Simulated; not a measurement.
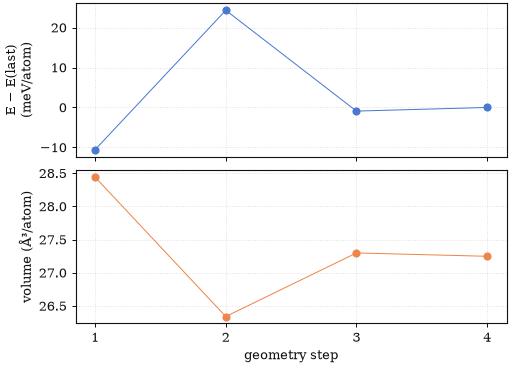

History of a geometry optimisation. HfGe (F-43m, 2 atoms in the cell); DFT PBE, scalar-relativistic, plane waves, PAW; cutoff 420 eV, 10×10×10 k-mesh, Gaussian smearing of 0.01 eV. Atoms and cell relax. A closing SCF on a freshly chosen basis isn't drawn.

The optimisation met its thresholds at geometry 4, counting the start as the first. The energy of the last step lies about 10.5 meV/atom above the first, with a rise at steps 2 and 4. The target is 3 GPa, so the enthalpy and not the energy is minimised. All forces vanish by symmetry, so only the cell moves. The volume shrinks from 28.4 to 27.2 Å³ per atom (−4 %), overshooting to 26.3 at step 2.

Time and hardware: the PBE cell relaxation behind this (2 atoms in its input) took 40 s of wall time on one thread (processor not recorded). The program was a development build.
